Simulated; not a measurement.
# TiAsS4: from a guess to a relaxed structure

The task: take a trial cell of TiAsS4 to zero force and stress.

Computed with an electronic-structure code (DFT PBE, scalar-relativistic, plane waves, PAW, unless a step's input says otherwise).

**1. Starting point**

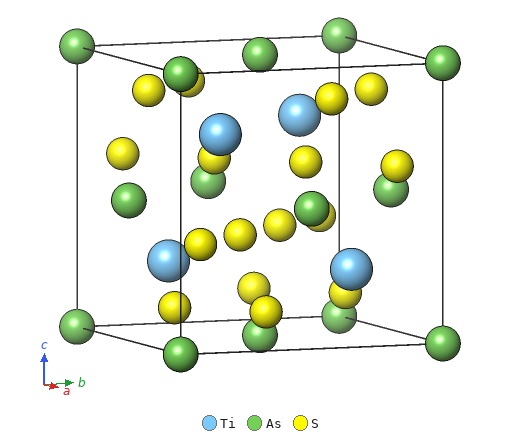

The starting structure, seen slightly off an axis (titanium blue, arsenic green, sulfur yellow). Atoms on the faces are drawn again on the opposite ones. The cell drawn here is the conventional one.

Structure file:

```cif
data_structure
_symmetry_space_group_name_H-M 'P 1'
_symmetry_Int_Tables_number 1
_cell_length_a 5.8929
_cell_length_b 5.8929
_cell_length_c 5.8929
_cell_angle_alpha 60.000
_cell_angle_beta 60.000
_cell_angle_gamma 60.000
_cell_volume 144.70
loop_
_atom_site_label
_atom_site_type_symbol
_atom_site_fract_x
_atom_site_fract_y
_atom_site_fract_z
_atom_site_occupancy
Ti1 Ti 0.75000 0.75000 0.75000 1
As1 As 0.00000 0.00000 0.00000 1
S1 S 0.37500 0.37500 0.87500 1
S2 S 0.37500 0.87500 0.37500 1
S3 S 0.87500 0.37500 0.37500 1
S4 S 0.37500 0.37500 0.37500 1
```

The cell is invented: species swapped into a database cell of ZrZnNi4 (F-43m, No. 216), with As on the Zr sites, Ti on the Zn sites and S on the Ni sites. Its size is a rough estimate.

**2. Probe: one point on a coarse mesh**

File input.yaml:

```yaml
crystal:
  lattice:
    - [0.0, 4.16688731, 4.16688731]
    - [4.16688731, 0.0, 4.16688731]
    - [4.16688731, 4.16688731, 0.0]
  atoms:
    - { symbol: Ti, position: [0.75, 0.75, 0.75], spin: 1.0 }
    - { symbol: As, position: [0.0, 0.0, 0.0] }
    - { symbol: S, position: [0.375, 0.375, 0.875] }
    - { symbol: S, position: [0.375, 0.875, 0.375] }
    - { symbol: S, position: [0.875, 0.375, 0.375] }
    - { symbol: S, position: [0.375, 0.375, 0.375] }
basis:
  ecutwfc: 420
kpoints:
  mp_grid: { grid: [4, 4, 4] }
hamiltonian:
  xc: pbe
scf:
  occupations: { method: gaussian, width: 0.1 }
  lower_state_search: "off"
output:
  forces: true
  stress: true
  eigenvalues: true
  populations: true
magnetization:
  spin_polarized: true
```

The run is started by

```console
dft run input.yaml --threads 1 --pin off --max-ram 2560MiB --backend cpu --events-out ev --progress --plain --runs-dir out
```

The log of the run, cut to the lines that bear on the results:

```text
Warning: RAYON_NUM_THREADS=1 ignored (pool sized by the plan → 1); use --threads N
[...]
Pseudopotentials: kind: paw
Pseudopotential: Ti, paw, valence charge 12, recommended cutoff 420 eV (normal), Ti.paw
Pseudopotential: As, paw, valence charge 15, recommended cutoff 420 eV (normal), As.paw
Pseudopotential: S, paw, valence charge 6, recommended cutoff 420 eV (normal), S.paw
Functional definition: PBE
[...]
Crystal: 6 atoms, lattice volume = 144.699 Å³
Basis set: ecut = 420 eV, 2741 PW (Γ), exchange–correlation on 80×80×80 points (8 copies of the dense FFT grid, shifted against one another)
Bands: 32, of which v1, the nominal top of the filled ones, is band 26 counted from 1 (25 counted from 0)
Symmetry: 24 space group operations
[...]
  atom   3  S     -0.04604513    -0.04604513     0.04604513
  atom   4  S     -0.04604513     0.04604513    -0.04604513
  atom   5  S      0.04604513    -0.04604513    -0.04604513
  atom   6  S      0.04604513     0.04604513     0.04604513
[...]
--- Stress (GPa, compression-positive) ---
      -12.183626       0.000000       0.000000
        0.000000     -12.183626      -0.000000
        0.000000      -0.000000     -12.183626
  P = ⅓ Tr σ = -12.1836 GPa (-121.836 kbar)
--- Band table (eV; the first three rows and the last of 16) ---
[...]
--- Löwdin populations: 6 sites ---
  site symbol       q [e]    m [muB]
     0     Ti     11.0473     1.8232
     1     As     15.0199    -0.1505
     2      S      6.1696    -0.0973
     3      S      6.1696    -0.0973
     4      S      6.1696    -0.0973
     5      S      6.1696    -0.0973
  spilling = 0.004988 (of n_electrons = 51.000000)
```

Run time: 24 s. Hardware: 1 thread of Arm Neoverse V2, shared host; peak memory 0.39 GiB.

Site by site:

```csv
atom,moment in the atom's sphere (μB),Löwdin electrons
Ti1,1.64,11.05
As2,-0.11,15.02
S3,-0.08,6.17
S4,-0.08,6.17
S5,-0.08,6.17
S6,-0.08,6.17
```

The Löwdin counts miss 0.25 of the 51 electrons, which the atomic orbitals do not span, so they are no charges.

The probe gives pressure -12.2 GPa, largest force 0.08 eV/Å, gap on this mesh none (metal). A cheap, loose relaxation comes first.

(Part 1 of 3 ends here.)
